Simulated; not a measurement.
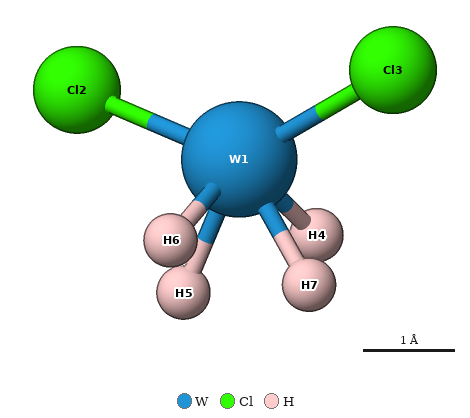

The structure as given in the input (ball-and-stick view, seen at a tilt; atoms are numbered from 1 in the order of the input). Sticks mark near contacts. Bond lengths as drawn: Cl–W 2.29 Å and H–W 1.65 to 1.66 Å.

WH₄Cl₂: molecular dynamics (part 1 of 4)

- system: WH₄Cl₂
- method: RKS BHLYP/def2-SVP

It belongs to a series of runs on one base structure; here: dynamics from the start. Figures and captions count atoms from 1; the log counts them from 0 in places.

Input
```yaml
crystal:
  periodic: [false, false, false]
  atoms:
    - { symbol: W, position_ang: [0.381181, 0.0, 0.381181] }
    - { symbol: Cl, position_ang: [-0.496986, 0.0, 2.497922] }
    - { symbol: Cl, position_ang: [2.497922, 0.0, -0.496986] }
    - { symbol: H, position_ang: [-0.229649, 1.415191, -0.229649] }
    - { symbol: H, position_ang: [-1.221455, 0.0, -0.031365] }
    - { symbol: H, position_ang: [-0.229649, -1.415191, -0.229649] }
    - { symbol: H, position_ang: [-0.031365, 0.0, -1.221455] }
basis:
  gaussian: { orbitals: def2-SVP }
hamiltonian:
  xc: { name: BHLYP }
md:
  timestep: 1.0
  n_steps: 300
  ensemble: nvt_nose_hoover
  temperature: 3000.0
  initial_velocities: maxwell_boltzmann
  seed: 64100
  nose_hoover: { tau: 50.0, chain_length: 5 }
  masses: [{ species: H, mass: 2.014 }]
```

Run on 1 thread of Arm Neoverse V2, 24 GiB of memory available, shared host.

Launch command:
```bash
dft run input.yaml --threads 1 --pin off --max-ram 2048MiB --backend cpu --events-out ev --progress --plain --runs-dir out
```

The program's output
```
Engine: dft, aarch64-unknown-linux-gnu
Functional definition: BHLYP
  parameter a = 0.5
  exchange = (1 - a)*b88_x + a*exact_x
  correlation = lyp_c
911 factors; integrals over basis functions are off by at most 3.6e-4 eV
mean field evaluation 1: about -26922.7748 eV, gradient 2.7e1 eV
mean field evaluation 2: about -26920.6591 eV, gradient 4.1e1 eV
mean field evaluation 4: about -26924.4772 eV, gradient 1.4e0 eV
mean field evaluation 8: about -26924.5803 eV, gradient 3.9e-2 eV
mean field evaluation 16: about -26924.5803 eV, gradient 7.3e-5 eV
mean field -26924.58033418 eV, -989.4600771450 hartree, gradient 7.3e-5 eV, S^2 0.000000; 0 other end points of the search recorded, 0 dependent functions left out
the calculation of the forces begins
reference -26924.58051883 eV, -989.4600839307 hartree; 26, 26 occupied and 62, 62 virtual orbitals, 911 factors
md step     0: t =     0.00 fs  T =  3000.0 K  F+E_penalty+E_count = -26924.58033418 eV  E_kin = 1.938900 eV  conserved = -26922.64143419 eV  (30 SCF iters)
these checks for a lower state are left out or cut short: starts, cluster_reference, orbital_swaps, neighbouring_geometries, increment
911 factors; integrals over basis functions are off by at most 4.9e-4 eV
mean field -26924.52759801 eV, -989.4581391266 hartree, gradient 1.9e-5 eV, S^2 0.000000; 0 other end points of the search recorded, 0 dependent functions left out
the calculation of the forces begins
reference -26924.52778273 eV, -989.4581459149 hartree; 26, 26 occupied and 62, 62 virtual orbitals, 911 factors
md step     1: t =     1.00 fs  T =  2920.6 K  F+E_penalty+E_count = -26924.52759801 eV  E_kin = 1.887608 eV  conserved = -26922.63999538 eV  (36 SCF iters)
[... from here on the SCF iterations and repeated set-up lines of each step are left out, up to the last step ...]
md step     2: t =     2.00 fs  T =  2709.4 K  F+E_penalty+E_count = -26924.38786155 eV  E_kin = 1.751115 eV  conserved = -26922.63680186 eV  (36 SCF iters)
md step     3: t =     3.00 fs  T =  2439.0 K  F+E_penalty+E_count = -26924.20896883 eV  E_kin = 1.576294 eV  conserved = -26922.63290663 eV  (36 SCF iters)
md step     4: t =     4.00 fs  T =  2196.2 K  F+E_penalty+E_count = -26924.04888571 eV  E_kin = 1.419393 eV  conserved = -26922.63010608 eV  (38 SCF iters)
md step     5: t =     5.00 fs  T =  2043.4 K  F+E_penalty+E_count = -26923.94915761 eV  E_kin = 1.320620 eV  conserved = -26922.62978931 eV  (39 SCF iters)
md step     6: t =     6.00 fs  T =  1989.2 K  F+E_penalty+E_count = -26923.91503998 eV  E_kin = 1.285591 eV  conserved = -26922.63164002 eV  (39 SCF iters)
md step     7: t =     7.00 fs  T =  1994.5 K  F+E_penalty+E_count = -26923.91960706 eV  E_kin = 1.289058 eV  conserved = -26922.63401639 eV  (39 SCF iters)
md step     8: t =     8.00 fs  T =  2005.7 K  F+E_penalty+E_count = -26923.92676370 eV  E_kin = 1.296315 eV  conserved = -26922.63554805 eV  (38 SCF iters)
md step     9: t =     9.00 fs  T =  1984.6 K  F+E_penalty+E_count = -26923.91155264 eV  E_kin = 1.282658 eV  conserved = -26922.63597068 eV  (39 SCF iters)
md step    10: t =    10.00 fs  T =  1917.0 K  F+E_penalty+E_count = -26923.86532891 eV  E_kin = 1.238933 eV  conserved = -26922.63575453 eV  (40 SCF iters)
md step    11: t =    11.00 fs  T =  1804.9 K  F+E_penalty+E_count = -26923.78998997 eV  E_kin = 1.166483 eV  conserved = -26922.63539954 eV  (41 SCF iters)
md step    12: t =    12.00 fs  T =  1656.4 K  F+E_penalty+E_count = -26923.69099202 eV  E_kin = 1.070554 eV  conserved = -26922.63505519 eV  (41 SCF iters)
md step    13: t =    13.00 fs  T =  1482.2 K  F+E_penalty+E_count = -26923.57500907 eV  E_kin = 0.957972 eV  conserved = -26922.63450053 eV  (41 SCF iters)
md step    14: t =    14.00 fs  T =  1299.4 K  F+E_penalty+E_count = -26923.45280654 eV  E_kin = 0.839795 eV  conserved = -26922.63337395 eV  (40 SCF iters)
md step    15: t =    15.00 fs  T =  1138.0 K  F+E_penalty+E_count = -26923.34384261 eV  E_kin = 0.735494 eV  conserved = -26922.63162188 eV  (36 SCF iters)
md step    16: t =    16.00 fs  T =  1040.5 K  F+E_penalty+E_count = -26923.27610840 eV  E_kin = 0.672456 eV  conserved = -26922.62989441 eV  (41 SCF iters)
md step    17: t =    17.00 fs  T =  1046.0 K  F+E_penalty+E_count = -26923.27590990 eV  E_kin = 0.676007 eV  conserved = -26922.62936099 eV  (43 SCF iters)
md step    18: t =    18.00 fs  T =  1165.6 K  F+E_penalty+E_count = -26923.35081511 eV  E_kin = 0.753306 eV  conserved = -26922.63077542 eV  (42 SCF iters)
md step    19: t =    19.00 fs  T =  1366.8 K  F+E_penalty+E_count = -26923.47900619 eV  E_kin = 0.883359 eV  conserved = -26922.63370572 eV  (42 SCF iters)
md step    20: t =    20.00 fs  T =  1582.5 K  F+E_penalty+E_count = -26923.61556052 eV  E_kin = 1.022750 eV  conserved = -26922.63690620 eV  (41 SCF iters)
md step    21: t =    21.00 fs  T =  1737.6 K  F+E_penalty+E_count = -26923.71088949 eV  E_kin = 1.123008 eV  conserved = -26922.63923229 eV  (42 SCF iters)
md step    22: t =    22.00 fs  T =  1776.6 K  F+E_penalty+E_count = -26923.72873733 eV  E_kin = 1.148227 eV  conserved = -26922.63998616 eV  (40 SCF iters)
md step    23: t =    23.00 fs  T =  1682.0 K  F+E_penalty+E_count = -26923.65794656 eV  E_kin = 1.087096 eV  conserved = -26922.63875613 eV  (40 SCF iters)
md step    24: t =    24.00 fs  T =  1484.5 K  F+E_penalty+E_count = -26923.51892192 eV  E_kin = 0.959418 eV  conserved = -26922.63555494 eV  (40 SCF iters)
md step    25: t =    25.00 fs  T =  1259.9 K  F+E_penalty+E_count = -26923.36217623 eV  E_kin = 0.814250 eV  conserved = -26922.63145699 eV  (41 SCF iters)
md step    26: t =    26.00 fs  T =  1102.3 K  F+E_penalty+E_count = -26923.25069773 eV  E_kin = 0.712413 eV  conserved = -26922.62866573 eV  (42 SCF iters)
md step    27: t =    27.00 fs  T =  1075.9 K  F+E_penalty+E_count = -26923.22711581 eV  E_kin = 0.695345 eV  conserved = -26922.62888644 eV  (40 SCF iters)
md step    28: t =    28.00 fs  T =  1179.1 K  F+E_penalty+E_count = -26923.28905346 eV  E_kin = 0.762045 eV  conserved = -26922.63153916 eV  (41 SCF iters)
md step    29: t =    29.00 fs  T =  1354.7 K  F+E_penalty+E_count = -26923.39668688 eV  E_kin = 0.875560 eV  conserved = -26922.63446877 eV  (40 SCF iters)
md step    30: t =    30.00 fs  T =  1533.4 K  F+E_penalty+E_count = -26923.50328573 eV  E_kin = 0.991050 eV  conserved = -26922.63612592 eV  (40 SCF iters)
md step    31: t =    31.00 fs  T =  1669.0 K  F+E_penalty+E_count = -26923.57899728 eV  E_kin = 1.078702 eV  conserved = -26922.63640033 eV  (39 SCF iters)
md step    32: t =    32.00 fs  T =  1745.8 K  F+E_penalty+E_count = -26923.61459033 eV  E_kin = 1.128287 eV  conserved = -26922.63595145 eV  (40 SCF iters)
md step    33: t =    33.00 fs  T =  1766.7 K  F+E_penalty+E_count = -26923.61309575 eV  E_kin = 1.141793 eV  conserved = -26922.63539680 eV  (37 SCF iters)
md step    34: t =    34.00 fs  T =  1740.9 K  F+E_penalty+E_count = -26923.58103299 eV  E_kin = 1.125126 eV  conserved = -26922.63493863 eV  (38 SCF iters)
md step    35: t =    35.00 fs  T =  1678.9 K  F+E_penalty+E_count = -26923.52531295 eV  E_kin = 1.085100 eV  conserved = -26922.63431718 eV  (37 SCF iters)
md step    36: t =    36.00 fs  T =  1597.9 K  F+E_penalty+E_count = -26923.45671485 eV  E_kin = 1.032731 eV  conserved = -26922.63303984 eV  (38 SCF iters)
md step    37: t =    37.00 fs  T =  1530.5 K  F+E_penalty+E_count = -26923.39632178 eV  E_kin = 0.989190 eV  conserved = -26922.63096843 eV  (38 SCF iters)
md step    38: t =    38.00 fs  T =  1525.6 K  F+E_penalty+E_count = -26923.37622848 eV  E_kin = 0.986017 eV  conserved = -26922.62900183 eV  (41 SCF iters)
md step    39: t =    39.00 fs  T =  1627.0 K  F+E_penalty+E_count = -26923.42557863 eV  E_kin = 1.051510 eV  conserved = -26922.62881430 eV  (39 SCF iters)
md step    40: t =    40.00 fs  T =  1838.8 K  F+E_penalty+E_count = -26923.54679504 eV  E_kin = 1.188430 eV  conserved = -26922.63119984 eV  (38 SCF iters)
md step    41: t =    41.00 fs  T =  2109.7 K  F+E_penalty+E_count = -26923.70452761 eV  E_kin = 1.363496 eV  conserved = -26922.63502419 eV  (37 SCF iters)
md step    42: t =    42.00 fs  T =  2353.7 K  F+E_penalty+E_count = -26923.84117238 eV  E_kin = 1.521213 eV  conserved = -26922.63838020 eV  (37 SCF iters)
md step    43: t =    43.00 fs  T =  2490.3 K  F+E_penalty+E_count = -26923.90423618 eV  E_kin = 1.609489 eV  conserved = -26922.64012587 eV  (37 SCF iters)
md step    44: t =    44.00 fs  T =  2472.6 K  F+E_penalty+E_count = -26923.86461253 eV  E_kin = 1.598048 eV  conserved = -26922.63995351 eV  (37 SCF iters)
md step    45: t =    45.00 fs  T =  2299.3 K  F+E_penalty+E_count = -26923.72310889 eV  E_kin = 1.486009 eV  conserved = -26922.63778761 eV  (36 SCF iters)
md step    46: t =    46.00 fs  T =  2017.5 K  F+E_penalty+E_count = -26923.51204400 eV  E_kin = 1.303907 eV  conserved = -26922.63389928 eV  (36 SCF iters)
md step    47: t =    47.00 fs  T =  1714.9 K  F+E_penalty+E_count = -26923.29011794 eV  E_kin = 1.108353 eV  conserved = -26922.62960663 eV  (37 SCF iters)
md step    48: t =    48.00 fs  T =  1488.3 K  F+E_penalty+E_count = -26923.12178672 eV  E_kin = 0.961913 eV  conserved = -26922.62707393 eV  (39 SCF iters)
md step    49: t =    49.00 fs  T =  1397.2 K  F+E_penalty+E_count = -26923.04546145 eV  E_kin = 0.903009 eV  conserved = -26922.62750184 eV  (39 SCF iters)
md step    50: t =    50.00 fs  T =  1437.0 K  F+E_penalty+E_count = -26923.05564439 eV  E_kin = 0.928744 eV  conserved = -26922.62989205 eV  (39 SCF iters)
md step    51: t =    51.00 fs  T =  1556.6 K  F+E_penalty+E_count = -26923.11593867 eV  E_kin = 1.006032 eV  conserved = -26922.63225433 eV  (39 SCF iters)
md step    52: t =    52.00 fs  T =  1698.7 K  F+E_penalty+E_count = -26923.18750690 eV  E_kin = 1.097849 eV  conserved = -26922.63343917 eV  (37 SCF iters)
md step    53: t =    53.00 fs  T =  1827.7 K  F+E_penalty+E_count = -26923.24739145 eV  E_kin = 1.181211 eV  conserved = -26922.63352784 eV  (34 SCF iters)
md step    54: t =    54.00 fs  T =  1932.3 K  F+E_penalty+E_count = -26923.28928154 eV  E_kin = 1.248858 eV  conserved = -26922.63319441 eV  (39 SCF iters)
md step    55: t =    55.00 fs  T =  2013.4 K  F+E_penalty+E_count = -26923.31463512 eV  E_kin = 1.301229 eV  conserved = -26922.63309418 eV  (38 SCF iters)
md step    56: t =    56.00 fs  T =  2069.4 K  F+E_penalty+E_count = -26923.32325903 eV  E_kin = 1.337437 eV  conserved = -26922.63354106 eV  (38 SCF iters)
md step    57: t =    57.00 fs  T =  2090.3 K  F+E_penalty+E_count = -26923.30885363 eV  E_kin = 1.350979 eV  conserved = -26922.63427245 eV  (38 SCF iters)
md step    58: t =    58.00 fs  T =  2064.3 K  F+E_penalty+E_count = -26923.26334557 eV  E_kin = 1.334178 eV  conserved = -26922.63427432 eV  (38 SCF iters)
md step    59: t =    59.00 fs  T =  2000.5 K  F+E_penalty+E_count = -26923.19192095 eV  E_kin = 1.292949 eV  conserved = -26922.63219609 eV  (36 SCF iters)
md step    60: t =    60.00 fs  T =  1954.9 K  F+E_penalty+E_count = -26923.13099112 eV  E_kin = 1.263480 eV  conserved = -26922.62809390 eV  (35 SCF iters)
md step    61: t =    61.00 fs  T =  2021.6 K  F+E_penalty+E_count = -26923.14366915 eV  E_kin = 1.306564 eV  conserved = -26922.62515057 eV  (34 SCF iters)
md step    62: t =    62.00 fs  T =  2263.3 K  F+E_penalty+E_count = -26923.27246703 eV  E_kin = 1.462774 eV  conserved = -26922.62720171 eV  (36 SCF iters)
md step    63: t =    63.00 fs  T =  2636.1 K  F+E_penalty+E_count = -26923.48625643 eV  E_kin = 1.703692 eV  conserved = -26922.63345754 eV  (36 SCF iters)
md step    64: t =    64.00 fs  T =  3001.4 K  F+E_penalty+E_count = -26923.69033531 eV  E_kin = 1.939816 eV  conserved = -26922.63924741 eV  (36 SCF iters)
md step    65: t =    65.00 fs  T =  3216.8 K  F+E_penalty+E_count = -26923.79099099 eV  E_kin = 2.079039 eV  conserved = -26922.64153444 eV  (34 SCF iters)
md step    66: t =    66.00 fs  T =  3208.3 K  F+E_penalty+E_count = -26923.74307734 eV  E_kin = 2.073523 eV  conserved = -26922.64027548 eV  (35 SCF iters)
md step    67: t =    67.00 fs  T =  2985.5 K  F+E_penalty+E_count = -26923.55659703 eV  E_kin = 1.929527 eV  conserved = -26922.63636314 eV  (37 SCF iters)
md step    68: t =    68.00 fs  T =  2627.0 K  F+E_penalty+E_count = -26923.28548235 eV  E_kin = 1.697829 eV  conserved = -26922.63097165 eV  (38 SCF iters)
md step    69: t =    69.00 fs  T =  2250.2 K  F+E_penalty+E_count = -26923.00839004 eV  E_kin = 1.454314 eV  conserved = -26922.62625844 eV  (39 SCF iters)
md step    70: t =    70.00 fs  T =  1961.2 K  F+E_penalty+E_count = -26922.79537764 eV  E_kin = 1.267532 eV  conserved = -26922.62444030 eV  (39 SCF iters)
md step    71: t =    71.00 fs  T =  1806.7 K  F+E_penalty+E_count = -26922.67513944 eV  E_kin = 1.167683 eV  conserved = -26922.62549473 eV  (39 SCF iters)
md step    72: t =    72.00 fs  T =  1770.0 K  F+E_penalty+E_count = -26922.63331440 eV  E_kin = 1.143938 eV  conserved = -26922.62741459 eV  (37 SCF iters)
md step    73: t =    73.00 fs  T =  1807.6 K  F+E_penalty+E_count = -26922.63928604 eV  E_kin = 1.168275 eV  conserved = -26922.62868522 eV  (38 SCF iters)
md step    74: t =    74.00 fs  T =  1883.6 K  F+E_penalty+E_count = -26922.66899992 eV  E_kin = 1.217381 eV  conserved = -26922.62913963 eV  (41 SCF iters)
md step    75: t =    75.00 fs  T =  1978.2 K  F+E_penalty+E_count = -26922.70981894 eV  E_kin = 1.278522 eV  conserved = -26922.62910477 eV  (43 SCF iters)
md step    76: t =    76.00 fs  T =  2083.9 K  F+E_penalty+E_count = -26922.75706778 eV  E_kin = 1.346848 eV  conserved = -26922.62881220 eV  (43 SCF iters)
md step    77: t =    77.00 fs  T =  2200.8 K  F+E_penalty+E_count = -26922.81092975 eV  E_kin = 1.422406 eV  conserved = -26922.62840241 eV  (44 SCF iters)
md step    78: t =    78.00 fs  T =  2333.2 K  F+E_penalty+E_count = -26922.87434758 eV  E_kin = 1.507951 eV  conserved = -26922.62807167 eV  (45 SCF iters)
md step    79: t =    79.00 fs  T =  2484.9 K  F+E_penalty+E_count = -26922.95007714 eV  E_kin = 1.605963 eV  conserved = -26922.62811936 eV  (45 SCF iters)
md step    80: t =    80.00 fs  T =  2652.4 K  F+E_penalty+E_count = -26923.03623625 eV  E_kin = 1.714229 eV  conserved = -26922.62887494 eV  (43 SCF iters)
md step    81: t =    81.00 fs  T =  2818.0 K  F+E_penalty+E_count = -26923.12160136 eV  E_kin = 1.821265 eV  conserved = -26922.63048086 eV  (45 SCF iters)
md step    82: t =    82.00 fs  T =  2947.8 K  F+E_penalty+E_count = -26923.18414619 eV  E_kin = 1.905164 eV  conserved = -26922.63248290 eV  (45 SCF iters)
md step    83: t =    83.00 fs  T =  3004.4 K  F+E_penalty+E_count = -26923.19878853 eV  E_kin = 1.941740 eV  conserved = -26922.63342142 eV  (44 SCF iters)
md step    84: t =    84.00 fs  T =  2979.9 K  F+E_penalty+E_count = -26923.15909744 eV  E_kin = 1.925878 eV  conserved = -26922.63135797 eV  (42 SCF iters)
md step    85: t =    85.00 fs  T =  2931.4 K  F+E_penalty+E_count = -26923.10265962 eV  E_kin = 1.894584 eV  conserved = -26922.62655109 eV  (43 SCF iters)
md step    86: t =    86.00 fs  T =  2964.9 K  F+E_penalty+E_count = -26923.10227720 eV  E_kin = 1.916183 eV  conserved = -26922.62375925 eV  (44 SCF iters)
md step    87: t =    87.00 fs  T =  3136.7 K  F+E_penalty+E_count = -26923.19826753 eV  E_kin = 2.027246 eV  conserved = -26922.62743912 eV  (44 SCF iters)
md step    88: t =    88.00 fs  T =  3375.4 K  F+E_penalty+E_count = -26923.34049042 eV  E_kin = 2.181514 eV  conserved = -26922.63420628 eV  (45 SCF iters)
md step    89: t =    89.00 fs  T =  3544.1 K  F+E_penalty+E_count = -26923.43380521 eV  E_kin = 2.290569 eV  conserved = -26922.63712677 eV  (44 SCF iters)
md step    90: t =    90.00 fs  T =  3570.5 K  F+E_penalty+E_count = -26923.43095998 eV  E_kin = 2.307587 eV  conserved = -26922.63507205 eV  (44 SCF iters)
md step    91: t =    91.00 fs  T =  3480.8 K  F+E_penalty+E_count = -26923.35290095 eV  E_kin = 2.249615 eV  conserved = -26922.63133233 eV  (45 SCF iters)
md step    92: t =    92.00 fs  T =  3343.0 K  F+E_penalty+E_count = -26923.24655742 eV  E_kin = 2.160600 eV  conserved = -26922.62868483 eV  (46 SCF iters)
md step    93: t =    93.00 fs  T =  3206.1 K  F+E_penalty+E_count = -26923.14462984 eV  E_kin = 2.072076 eV  conserved = -26922.62841782 eV  (49 SCF iters)
md step    94: t =    94.00 fs  T =  3072.7 K  F+E_penalty+E_count = -26923.04769859 eV  E_kin = 1.985896 eV  conserved = -26922.62947993 eV  (49 SCF iters)
```

The BHLYP/def2-SVP dynamics run behind this (7 atoms in its input) took 28 min of wall time on one thread of Arm Neoverse V2. The machine was shared with other jobs. The program was a development build.
